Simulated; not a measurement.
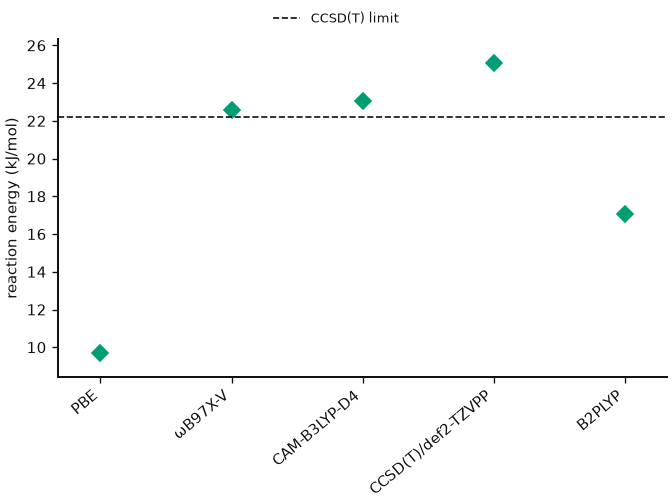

Electronic reaction energy of C₂H₅Cl₂Ga (ClC(Cl)[CH2][GaH2]) + H₂S (S) → CH₅GaS (S[CH2][GaH2]) + CH₂Cl₂ (ClCCl) (SMILES in brackets) at several levels (functionals in def2-TZVPP unless a basis is named), isolated molecules at PBE0-D4 triple-zeta geometries, minima by their frequencies, no zero-point or thermal terms. The line is frozen-core CCSD(T) at the basis limit (MP2 extrapolated from triple and quadruple zeta, plus CCSD(T) less MP2 in a smaller set). B2PLYP holds a correlation term that converges slowly with the basis, so part of the distance to the limit is basis error. No dispersion term is added to PBE and B2PLYP. The distance of CCSD(T)/def2-TZVPP to the limit includes basis error.

Question: Which level comes closest to the line (CCSD(T) limit), and which misses most?

Answer: Closest ωB97X-V (22.6 kJ/mol), against 22.2 kJ/mol; farthest PBE (9.7 kJ/mol).

Question: Give the values.

Answer:
| level | kJ/mol | less CCSD(T) limit |
| --- | --- | --- |
| PBE | 9.7 | −12.5 |
| ωB97X-V | 22.6 | 0.4 |
| CAM-B3LYP-D4 | 23.1 | 0.9 |
| CCSD(T)/def2-TZVPP | 25.1 | 2.9 |
| B2PLYP | 17.1 | −5.1 |
| CCSD(T) limit | 22.2 | 0.0 |

Caveats: no scalar relativity up to krypton; outer-core shells are correlated without core-valence functions, which makes the correlated values less sure; one conformer of each flexible molecule.
